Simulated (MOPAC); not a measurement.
# Run report: C$_{3}$H$_{9}$NOSn, property calculation

System: C$_{3}$H$_{9}$NOSn, SMILES CC(C)[O][Sn][NH2].
Method: PM6-D3H4, closed shell, dispersion D3H4, COSMO solvent benzene (MOPAC 23.2.5).

The geometry: force field.

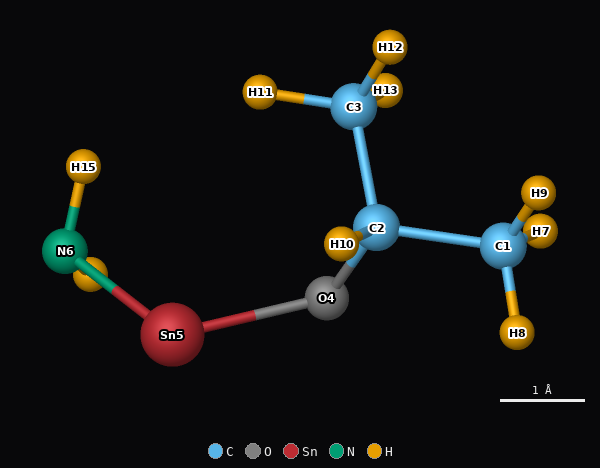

Figure 1. The structure (ball-and-stick view, seen at a tilt; atoms are numbered from 1 in the order of the input). Sticks mark near contacts. Bond lengths as drawn: C–C 1.53 Å, C–H 1.03 to 1.14 Å, C–O 1.37 Å, H–N 1.04 to 1.06 Å, N–Sn 2.07 Å and O–Sn 1.94 Å.

Summary

```tsv
quantity	value
outcome	converged
total energy	−38.000716 hartree
dispersion energy	−0.002459 hartree
heat of formation	−3.17 kcal/mol
basis functions	33
HOMO	−8.29 eV
LUMO	−0.71 eV
dipole moment	1.87 D
hardware	1 thread of Arm Neoverse V1, 24 GiB of memory available, shared host
peak memory	0.076 GiB
```

Remarks

Settings noted for this run: keyword. Notes on the run: VECTOR LENGTH OF ZERO IN SURFAC. MOPAC's energies along a path are heats of formation.

Input (mol.mop)
```
PM6-D3H4 MMOK 1SCF ESP DISP EPS=2.27 AUX(PRECISION=6) THREADS=1
C3H9NOSn

C     -0.737500 1    -2.085800 1    -0.239000 1
C     -0.011400 1    -0.792800 1     0.154200 1
C      0.604500 1    -0.146900 1    -1.091900 1
O     -0.828100 1     0.126600 1     0.755800 1
Sn     0.085900 1     1.256800 1     2.047700 1
N      0.332300 1     3.163000 1     1.266100 1
H     -1.566300 1    -1.779900 1    -0.965600 1
H     -1.207100 1    -2.487300 1     0.641300 1
H     -0.102500 1    -2.767600 1    -0.677500 1
H      0.793000 1    -1.118700 1     0.882200 1
H      1.240400 1     0.727000 1    -0.757800 1
H      1.322400 1    -0.868900 1    -1.571100 1
H     -0.192500 1     0.218000 1    -1.807600 1
H     -0.641400 1     3.489600 1     0.997900 1
H      0.886500 1     3.016200 1     0.394600 1
```

Command:
```bash
mopac mol.mop
```

Log
```
MOPAC v23.2.5
PM6-D3H4 CALCULATION RESULTS

 *  PM6-D3H4   - CORRECT DISPERSION AND HYDROGEN BOND TERMS USING THE D3H4 METHOD
 *  MMOK       - APPLY MM CORRECTION TO CONH BARRIER
 *  ESP        - ELECTROSTATIC POTENTIAL CALCULATION
 *  EPS=2.27   - USE COSMO IMPLICIT SOLVATION MODEL
 *  1SCF       - DO 1 SCF AND THEN STOP
 *  THREADS=1  - MULTI-THREADING NOT USED
 *  AUX        - OUTPUT AUXILIARY INFORMATION
 *  DISP       - PRINT DISPERSION AND HYDROGEN BOND ENERGIES
PM6-D3H4 MMOK 1SCF ESP DISP EPS=2.27 AUX(PRECISION=6) THREADS=1
 C3H9NOSn

   ATOM   CHEMICAL          X               Y               Z
  NUMBER   SYMBOL      (ANGSTROMS)     (ANGSTROMS)     (ANGSTROMS)

     1       C         -0.73750000  *  -2.08580000  *  -0.23900000  *
     2       C         -0.01140000  *  -0.79280000  *   0.15420000  *
     3       C          0.60450000  *  -0.14690000  *  -1.09190000  *
     4       O         -0.82810000  *   0.12660000  *   0.75580000  *
     5      Sn          0.08590000  *   1.25680000  *   2.04770000  *
     6       N          0.33230000  *   3.16300000  *   1.26610000  *
     7       H         -1.56630000  *  -1.77990000  *  -0.96560000  *
     8       H         -1.20710000  *  -2.48730000  *   0.64130000  *
     9       H         -0.10250000  *  -2.76760000  *  -0.67750000  *
    10       H          0.79300000  *  -1.11870000  *   0.88220000  *
    11       H          1.24040000  *   0.72700000  *  -0.75780000  *
    12       H          1.32240000  *  -0.86890000  *  -1.57110000  *
    13       H         -0.19250000  *   0.21800000  *  -1.80760000  *
    14       H         -0.64140000  *   3.48960000  *   0.99790000  *
    15       H          0.88650000  *   3.01620000  *   0.39460000  *

          CARTESIAN COORDINATES

    NO.       ATOM           X           Y           Z

     1         C         -0.7375     -2.0858     -0.2390
     2         C         -0.0114     -0.7928      0.1542
     3         C          0.6045     -0.1469     -1.0919
     4         O         -0.8281      0.1266      0.7558
     5        Sn          0.0859      1.2568      2.0477
     6         N          0.3323      3.1630      1.2661
     7         H         -1.5663     -1.7799     -0.9656
     8         H         -1.2071     -2.4873      0.6413
     9         H         -0.1025     -2.7676     -0.6775
    10         H          0.7930     -1.1187      0.8822
    11         H          1.2404      0.7270     -0.7578
    12         H          1.3224     -0.8689     -1.5711
    13         H         -0.1925      0.2180     -1.8076
    14         H         -0.6414      3.4896      0.9979
    15         H          0.8865      3.0162      0.3946

           Empirical Formula: C3 H9 N O Sn  =    15 atoms

      MOLECULAR POINT GROUP   :   C1

      RHF CALCULATION, NO. OF DOUBLY OCCUPIED LEVELS = 18

 -------------------------------------------------------------------------------
 PM6-D3H4 MMOK 1SCF ESP DISP EPS=2.27 AUX(PRECISION=6) THREADS=1
 C3H9NOSn

     1SCF WAS SPECIFIED, SO BFGS WAS NOT USED
     SCF FIELD WAS ACHIEVED

                              PM6-D3H4 CALCULATION

          FINAL HEAT OF FORMATION =         -3.17292 KCAL/MOL =     -13.27550 KJ/MOL

          TOTAL ENERGY            =     -23845.80920 KCAL/MOL = ELECTRONIC ENERGY + CORE-CORE REPULSION + SOLVATION ENERGY
          ENERGY OF ATOMS         =      23831.34381 KCAL/MOL
                              SUM =        -14.46539 KCAL/MOL
          DISPERSION ENERGY       =         -1.54282 KCAL/MOL
          H - H CORRECTION ENERGY =         12.83529 KCAL/MOL
                              SUM =         -3.17292 KCAL/MOL = FINAL HEAT OF FORMATION

          VAN DER WAALS AREA      =        158.87 SQUARE ANGSTROMS

          TOTAL ENERGY            =      -1034.05216 EV
          ELECTRONIC ENERGY       =      -2726.72295 EV
          CORE-CORE REPULSION     =       1692.67079 EV

          DIELECTRIC ENERGY       =         -0.25838 EV
          COSMO AREA              =        158.87 SQUARE ANGSTROMS
          COSMO VOLUME            =        158.26 CUBIC ANGSTROMS

          IONIZATION POTENTIAL    =          8.293249 EV
          HOMO LUMO ENERGIES (EV) =         -8.293 -0.713
          NO. OF FILLED LEVELS    =         18
          MOLECULAR WEIGHT        =        193.8002         POINT GROUP:  C1

          MOLECULAR DIMENSIONS (Angstroms)

            Atom       Atom       Distance
            H    14    H     9     6.49999
            H    12    H     8     3.64788
           Sn     5    H     7     2.88575

          SCF CALCULATIONS        =          2

          WALL-CLOCK TIME         =      0.016 SECONDS
          COMPUTATION TIME        =      0.015 SECONDS

   ATOM   CHEMICAL          X               Y               Z
  NUMBER   SYMBOL      (ANGSTROMS)     (ANGSTROMS)     (ANGSTROMS)

     1       C         -0.73750000  *  -2.08580000  *  -0.23900000  *
     2       C         -0.01140000  *  -0.79280000  *   0.15420000  *
     3       C          0.60450000  *  -0.14690000  *  -1.09190000  *
     4       O         -0.82810000  *   0.12660000  *   0.75580000  *
     5      Sn          0.08590000  *   1.25680000  *   2.04770000  *
     6       N          0.33230000  *   3.16300000  *   1.26610000  *
     7       H         -1.56630000  *  -1.77990000  *  -0.96560000  *
     8       H         -1.20710000  *  -2.48730000  *   0.64130000  *
     9       H         -0.10250000  *  -2.76760000  *  -0.67750000  *
    10       H          0.79300000  *  -1.11870000  *   0.88220000  *
    11       H          1.24040000  *   0.72700000  *  -0.75780000  *
    12       H          1.32240000  *  -0.86890000  *  -1.57110000  *
    13       H         -0.19250000  *   0.21800000  *  -1.80760000  *
    14       H         -0.64140000  *   3.48960000  *   0.99790000  *
    15       H          0.88650000  *   3.01620000  *   0.39460000  *

                             CARTESIAN COORDINATES

   1    C       -0.737500000    -2.085800000    -0.239000000
   2    C       -0.011400000    -0.792800000     0.154200000
   3    C        0.604500000    -0.146900000    -1.091900000
   4    O       -0.828100000     0.126600000     0.755800000
   5   Sn        0.085900000     1.256800000     2.047700000
   6    N        0.332300000     3.163000000     1.266100000
   7    H       -1.566300000    -1.779900000    -0.965600000
   8    H       -1.207100000    -2.487300000     0.641300000
   9    H       -0.102500000    -2.767600000    -0.677500000
  10    H        0.793000000    -1.118700000     0.882200000
  11    H        1.240400000     0.727000000    -0.757800000
  12    H        1.322400000    -0.868900000    -1.571100000
  13    H       -0.192500000     0.218000000    -1.807600000
  14    H       -0.641400000     3.489600000     0.997900000
  15    H        0.886500000     3.016200000     0.394600000

           Empirical Formula: C3 H9 N O Sn  =    15 atoms

      MOLECULAR POINT GROUP   :   C1

                  EIGENVALUES
 -29.58910 -28.77254 -26.42756 -24.05097 -20.13363 -17.79990 -15.83019 -15.31669
 -14.99216 -14.06906 -13.40885 -13.32525 -13.11937 -12.54205 -11.08052 -10.54185
  -9.95147  -8.29325  -0.71308   1.29323   1.88417   4.01011   4.06465   4.47526
   5.20248   5.38402   5.48088   5.76701   5.85475   6.27072   6.42816   6.71256
   7.07685

              NET ATOMIC CHARGES AND DIPOLE CONTRIBUTIONS

  ATOM NO.   TYPE          CHARGE      No. of ELECS.   s-Pop       p-Pop
    1          C          -0.546970        4.5470     1.09187     3.45510
    2          C           0.308792        3.6912     1.06310     2.62811
    3          C          -0.565410        4.5654     1.11568     3.44973
    4          O          -0.755759        6.7558     1.79955     4.95621
    5         Sn           0.860792        3.1392     1.81401     1.32519
    6          N          -0.811480        5.8115     1.69664     4.11484
    7          H           0.177640        0.8224     0.82236
    8          H           0.164719        0.8353     0.83528
    9          H           0.156063        0.8439     0.84394
   10          H           0.072320        0.9277     0.92768
   11          H           0.145764        0.8542     0.85424
   12          H           0.165297        0.8347     0.83470
   13          H           0.178378        0.8216     0.82162
   14          H           0.229635        0.7704     0.77037
   15          H           0.220221        0.7798     0.77978
 DIPOLE           X         Y         Z       TOTAL
 POINT-CHG.     2.236    -1.793     2.283     3.664
 HYBRID        -1.551     0.787    -3.702     4.091
 SUM            0.684    -1.007    -1.419     1.870

          ATOMIC ORBITAL ELECTRON POPULATIONS

     Atom    s        px        py        pz
    1  C   1.09187   1.17046   1.09814   1.18650
    2  C   1.06310   0.89008   0.83447   0.90356
    3  C   1.11568   1.15284   1.15907   1.13781
    4  O   1.79955   1.63538   1.59185   1.72898
    5 Sn   1.81401   0.16728   0.52737   0.63055
    6  N   1.69664   1.26403   1.46516   1.38565
    7  H   0.82236
    8  H   0.83528
    9  H   0.84394
   10  H   0.92768
   11  H   0.85424
   12  H   0.83470
   13  H   0.82162
   14  H   0.77037
   15  H   0.77978
 VAN DER WAALS' RADIUS FOR ATOM
 VECTOR LENGTH OF ZERO IN SURFAC

          VECTOR LENGTH OF ZERO IN SURFAC

 *                                                                            *
 *     Error and normal termination messages reported in this calculation     *
 *                                                                            *
 * VECTOR LENGTH OF ZERO IN SURFAC                                            *
 * JOB ENDED NORMALLY                                                         *
 *                                                                            *

 TOTAL JOB TIME:             0.02 SECONDS

 == MOPAC DONE ==
```

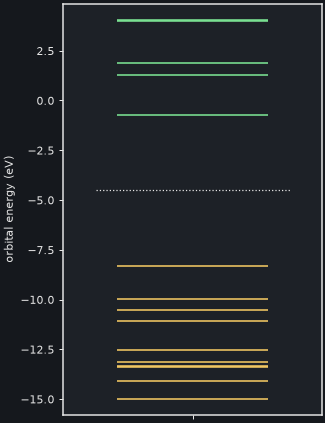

Figure 2. Orbital energies near the frontier; the dotted line parts filled from empty levels, and levels within 0.02 eV of each other stand side by side. Highest filled −8.29 eV, lowest empty −0.71 eV, 7.58 eV apart.
